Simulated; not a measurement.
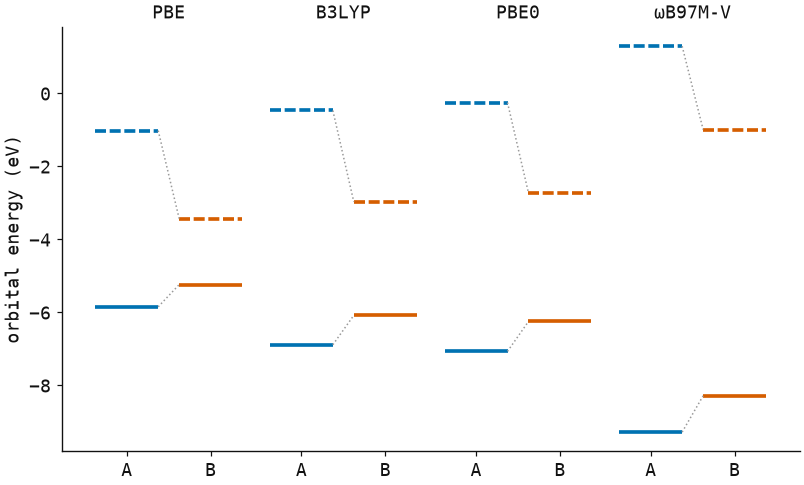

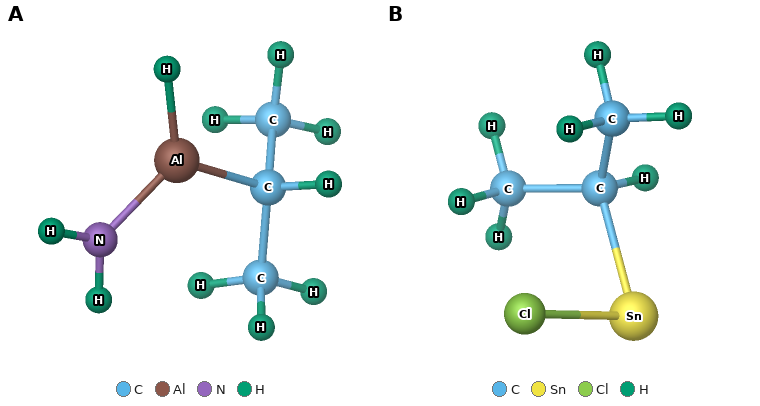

One change: A, C₃H₁₀AlN (SMILES C[CH](C)[AlH][NH2]), becomes B, C₃H₇ClSn (SMILES C[CH](C)[Sn][Cl]). AlNH₃ (bound through Al) on C is replaced by SnCl (bound through Sn). HOMO (solid) and LUMO (dashed) computed in def2-TZVPP at PBE0-D4/def2-TZVP geometries, both minima by their frequencies, gas phase. Empty levels above zero depend strongly on the basis.

### What does the change do to HOMO and LUMO?

PBE: the HOMO rises by 0.61 eV, the LUMO falls by 2.41 eV, and the separation goes from 4.83 to 1.81 eV. B3LYP: the HOMO rises by 0.81 eV, the LUMO falls by 2.50 eV, and the separation goes from 6.42 to 3.11 eV. PBE0: the HOMO rises by 0.82 eV, the LUMO falls by 2.47 eV, and the separation goes from 6.82 to 3.53 eV. ωB97M-V: the HOMO rises by 0.99 eV, the LUMO falls by 2.28 eV, and the separation goes from 10.57 to 7.30 eV.

### Do the functionals agree on the effect?

They agree on the direction for both levels; the HOMO shift lies between 0.61 and 0.99 eV and the LUMO shift between −2.50 and −2.28 eV, while the separations themselves differ by up to 5.7 eV between functionals.

Known limits of this run: core potentials past krypton; spin-orbit coupling is left out, and with Sn it can shift these values; one conformer of each flexible molecule.
